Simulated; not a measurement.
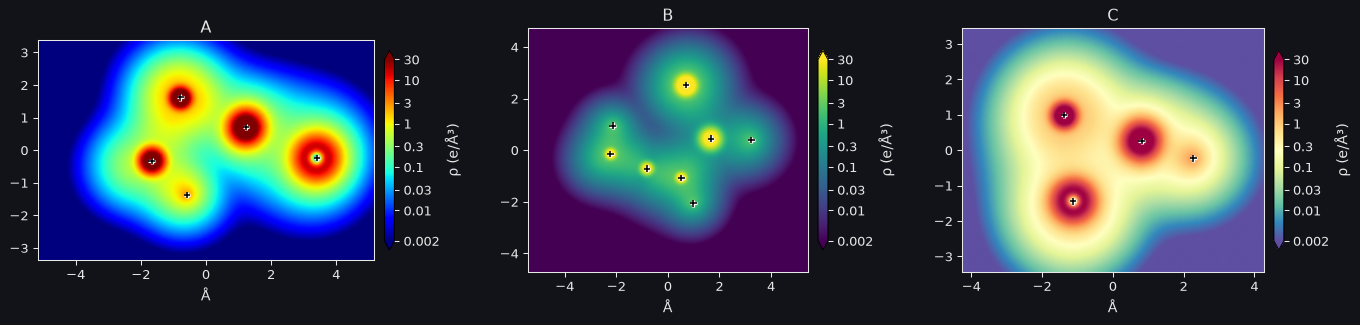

The electron density of 3 systems, each on a plane through atoms (crosses mark nuclei in the plane).

The calculation used an electronic-structure code, isolated molecule in a Gaussian basis; Kohn-Sham density functional theory, functional PBE0.

System 1: C2H5AlBBr, the plane of atoms B4, C1 and H9. Geometry: B3LYP-D3(BJ)/def2-SVP.

```yaml
atoms:
  - { symbol: C, position_ang: [0.5648, -1.1014, 0.6174] }
  - { symbol: C, position_ang: [0.0368, 0.5737, -1.6980] }
  - { symbol: Al, position_ang: [-0.5937, -0.5555, 2.0246] }
  - { symbol: B, position_ang: [0.3742, -0.3475, -0.5276] }
  - { symbol: Br, position_ang: [-2.0518, 1.1694, 1.6326] }
  - { symbol: H, position_ang: [-0.6365, -1.1997, 3.4612] }
  - { symbol: H, position_ang: [-0.7661, 1.2516, -1.3553] }
  - { symbol: H, position_ang: [0.8940, 1.1945, -2.0047] }
  - { symbol: H, position_ang: [1.2553, -1.9249, 0.8142] }
  - { symbol: H, position_ang: [-0.3402, 0.0202, -2.5729] }
```

System 2: AgH3SSiZn (SMILES [SiH3][S][Zn][Ag]), the plane of atoms Si3, S2 and Zn4. Geometry: r2SCAN-D4/def2-SVP; core potentials replace the inner electrons of Ag.

```
atom    x (Å)   y (Å)    z (Å)
  Ag  -2.8548  3.9143   2.4772
   S   0.6897  1.3817   1.0261
  Si   0.3261  1.9962  -0.9874
  Zn  -1.0218  2.6079   1.7099
   H  -0.8541  2.9312  -1.0293
   H   1.4904  2.7302  -1.5667
   H   0.0035  0.8399  -1.8758
```

System 3: CuH2PSb (charge −1), the plane of atoms Sb3, Cu1 and H4. Geometry: r2SCAN-D4/def2-SVPD; core potentials replace the inner electrons of Sb.

| atom | x (Å) | y (Å) | z (Å) |
| --- | --- | --- | --- |
| Cu | -0.4536 | 0.6313 | 0.5872 |
| P | 0.2198 | -1.4409 | -0.1702 |
| Sb | 2.0074 | 0.2246 | -0.0611 |
| H | -0.8971 | 2.0234 | 1.0819 |
| H | -0.0958 | -1.4719 | -1.5835 |

Match each panel to its system.

Panel A is system 2, AgH3SSiZn: the plane holds Ag, S, Si, Zn and H. Si–S (2.14 Å): ρ at the midpoint is about 0.81 e/Å³. Panel B is system 1, C2H5AlBBr: the plane holds C, Al, B, Br and H. C–B (1.38 Å): the density is about 1.8 e/Å³ at the midpoint. Panel C is system 3, CuH2PSb: the plane holds Cu, P, Sb and H. Cu–P (2.31 Å): ρ at the midpoint is about 0.52 e/Å³.

Run times: 3 timed runs behind this (inputs of 5 to 10 atoms) took 8.7 to 14 s of wall time each, on 2 threads of Arm Neoverse V1. Launch command: `dft run input.yaml --threads 2 --pin off --max-ram 4350MiB --events-out events.jsonl --progress --plain --runs-dir runs`. The hosts were shared, so the times are rough. The program was a development build.
